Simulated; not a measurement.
# Run report: Ag³⁺, atomic calculation

- system: the Ag³⁺ ion in the configuration [Kr] 4d8 (4d: 4.25 up, 3.75 down).
- method: non-relativistic Kohn-Sham, PBE, spin-polarised, spherical densities, point nucleus (the in-house radial solver)

**Key numbers**

| quantity | value |
| --- | --- |
| outcome | converged |
| total energy | −5197.1414 hartree |
| kinetic energy | 5195.0185 hartree |
| electron–nucleus energy | −12314.9011 hartree |
| Hartree energy | 2067.2798 hartree |
| exchange–correlation energy | −144.538644 hartree |
| radius at density 0.001 e/bohr³ | 3.06 bohr |
| SCF iterations | 14 |
| hardware | 1 CPU thread, shared host |

**Remarks**

Relativity is left out, which matters for an atom this heavy.

**The input**
```
Z 47
configuration [Kr] 4d4.25 4d3.75
relativity non-relativistic
functional pbe,pbe
spin polarised
nucleus point
```

Energies in input and log are in hartree, lengths in bohr.

**Log**
```
1s      1   1.0000        -902.85864911
2s      1   1.0000        -131.44357318
2p      1   3.0000        -122.41509648
3s      1   1.0000         -25.17089408
3p      1   3.0000         -21.53350504
3d      1   5.0000         -14.81269273
4s      1   1.0000          -4.64953989
4p      1   3.0000          -3.49592452
4d      1   4.2500          -1.63398113
1s      2   1.0000        -902.85865126
2s      2   1.0000        -131.43955658
2p      2   3.0000        -122.41213956
3s      2   1.0000         -25.16904347
3p      2   3.0000         -21.53133403
3d      2   5.0000         -14.80924776
4s      2   1.0000          -4.63439024
4p      2   3.0000          -3.48062392
4d      2   3.7500          -1.61934790
Etot -5197.141443963352
Ekin 5195.01852441726
Encl -12314.901108408614
Eh 2067.279784493925
Exc -144.53864446592257
err 4.983324476829862e-09
it 14
```

**Orbitals**

```tsv
orbital	occupation	energy (eV)	⟨r⟩ (bohr)	outer maximum (bohr)
1s down	1	−24568.0	0.03239	0.0214
1s up	1	−24568.0	0.03239	0.0214
2s up	1	−3576.8	0.1405	0.119
2s down	1	−3576.7	0.1405	0.119
2p up	3	−3331.1	0.1200	0.0934
2p down	3	−3331.0	0.1200	0.0934
3s up	1	−684.935	0.3812	0.345
3s down	1	−684.885	0.3812	0.345
3p up	3	−585.957	0.3731	0.331
3p down	3	−585.897	0.3731	0.331
3d up	5	−403.074	0.3455	0.274
3d down	5	−402.980	0.3455	0.274
4s up	1	−126.520	0.9350	0.847
4s down	1	−126.108	0.9348	0.847
4p up	3	−95.129	0.9988	0.885
4p down	3	−94.713	0.9988	0.884
4d up	4.25	−44.463	1.238	1.00
4d down	3.75	−44.065	1.240	1.00
```

**Slater integrals of the outer shells (hartree)**

| integral | value |
| --- | --- |
| F0(4d,4d) | 0.7311 |
| F2(4d,4d) | 0.3676 |
| F4(4d,4d) | 0.2415 |
| F0(4d,4p) | 0.8033 |
| F2(4d,4p) | 0.4025 |
| G1(4d,4p) | 0.5099 |
| G3(4d,4p) | 0.3131 |
| F0(4d,4s) | 0.8235 |

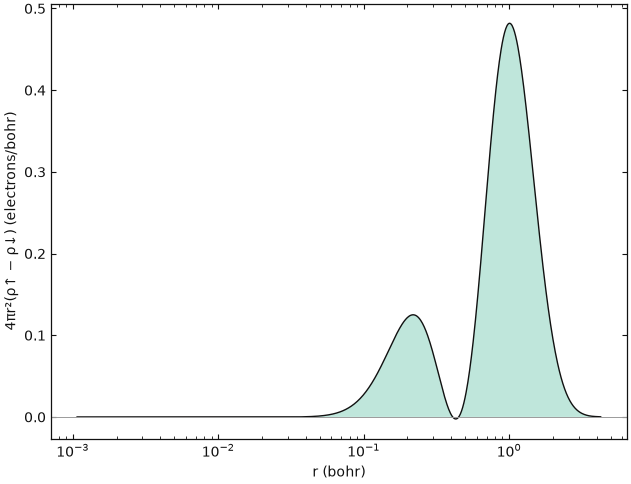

*The radial spin density.*

The curve integrates to 0.5 unpaired electrons, held by 4d (+0.5). Its largest value, 0.482 electrons/bohr, lies near r = 1.0 bohr. Regions of the opposite sign are negligible. At the nucleus the spin density is −0.185 bohr⁻³.

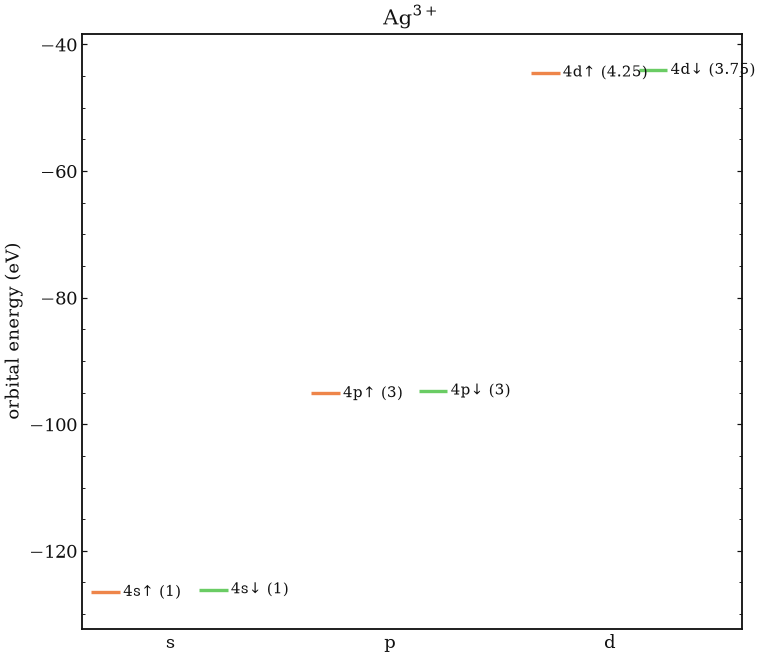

*The outer levels are drawn by angular momentum (occupations in brackets, up spins at the left of each column and down spins at the right).*

The highest occupied level is 4d down at −44.1 eV. From the top down the occupied levels run 4d down (−44.1 eV), 4d up (−44.5 eV), 4p down (−94.7 eV), 4p up (−95.1 eV), 4s down (−126.1 eV), 4s up (−126.5 eV). The largest exchange splitting (down less up) among the shells drawn in both spins is that of 4p, 0.416 eV.

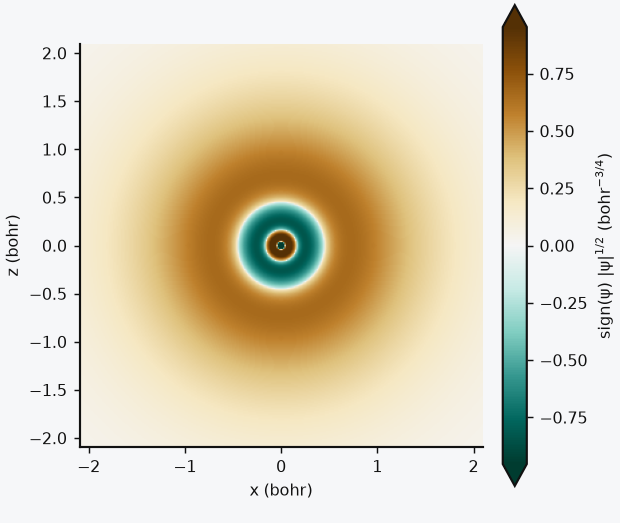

*One occupied orbital of down spin is shown. In the xz plane through the nucleus, the colour gives the signed square root of ψ. The radial function comes from the spherical calculation and is multiplied by a real spherical harmonic; the overall sign is chosen so that the largest lobe of P(r) is positive.*

It is 4s of down spin. It has no angular node and 3 radial nodes, at r = 0.0417, 0.163 and 0.453 bohr; only the outer 2 can be made out at this scale. The outermost maximum of P² lies at 0.847 bohr, ⟨r⟩ = 0.935 bohr, 90 % of the charge lies within 1.35 bohr, and the eigenvalue is −126.1 eV, with 1 electron in the shell for this spin.

The run behind this took 0.14 s (wall time) on one thread (processor not recorded).
